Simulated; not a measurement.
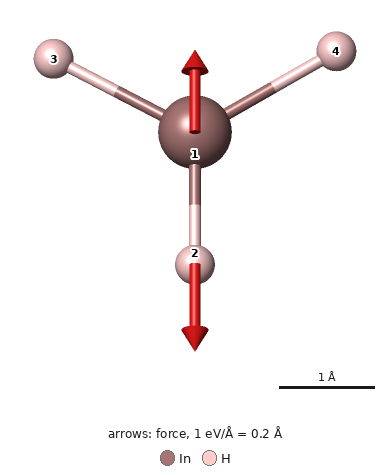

Starting geometry of InH3 with the computed forces as red arrows. Style: ball-and-stick. Shown at a tilt.

Level of theory: RKS PBE0-D4/def2-TZVP.

Input file:
```yaml
crystal:
  periodic: [false, false, false]
  atoms:
    - {symbol: In, position_ang: [0.013866, -0.015080, -0.005056]}
    - {symbol: H, position_ang: [0.359314, 1.301942, 0.582658]}
    - {symbol: H, position_ang: [-1.095589, -0.107258, -1.321445]}
    - {symbol: H, position_ang: [0.721766, -1.453951, 0.628025]}
basis:
  gaussian: {orbitals: def2-TZVP}
hamiltonian: {xc: pbe0, dispersion: d4}
relax: {f_tol: 0.005, max_steps: 200, constraints: [{distance: [0, 1]}]}
```

Run as
```bash
dft run in.yaml --threads 2 --pin off --events-out ev --progress --plain --max-ram 4352MiB
```

Q: Is this structure relaxed? If not, where do the atoms go?

A: It isn't relaxed: the largest force vector, on H2, is 4.87 eV/Å. The final displacements have little in common with the starting forces (cosine between the two patterns 0.03). The energy falls by 1.02 kJ/mol in 4 geometry steps. The largest force component left free by the constraints goes from 0.12 to 0.0017 eV/Å. The largest moves after the best rigid fit, 0.054 Å, are those of H3 and H4. By element the largest moves are H 0.054 Å, In 0.037 Å. Near-neighbour distances that change, for instance: In1–H3 1.724 → 1.730 Å. Among the angles between lasting bonds that change: H3–In1–H4 120.0° → 114.4°, H2–In1–H3 120.0° → 122.8°.

Time and hardware: the run behind this (4 atoms in its input) took 4.8 s on 2 threads of Arm Neoverse V2. The host was shared with other jobs. The program was a development build.
